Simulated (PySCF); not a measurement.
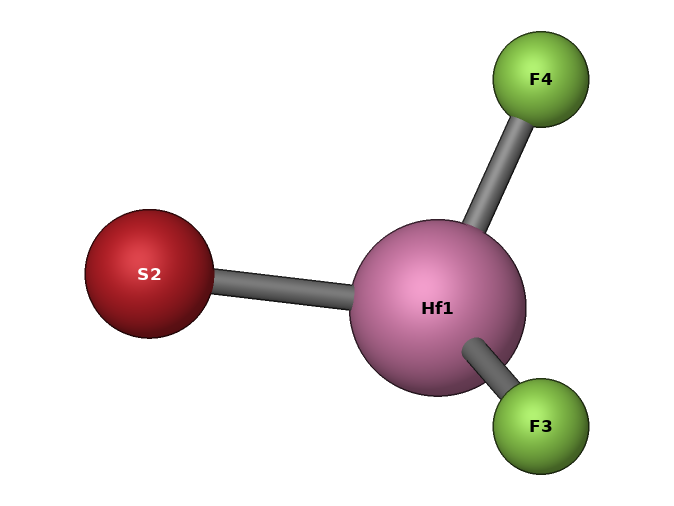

The questions are on Mulliken charges. The species is neutral and a spin singlet. The computed structure is the end point of a PBE/def2-SVP with core potentials optimisation. Method: RKS-based PBE, Hf def2-SVP with ECP60, S def2-SVP, F def2-SVP; scalar-relativistic core potentials; density fitting (PySCF 2.14.0).

List the Mulliken charges.

```json
{"atom": "Hf1", "value (e)": "0.86"}
{"atom": "S2", "value (e)": "−0.29"}
{"atom": "F3", "value (e)": "−0.28"}
{"atom": "F4", "value (e)": "−0.29"}
```

Mulliken values depend strongly on the basis set and can even reverse the polarity of a bond. The search tried a few shapes and spins; others may lie lower.

Time and hardware: the PySCF run behind this (4 atoms in its input) needed 2.2 min of wall time on 4 threads (processor not recorded).
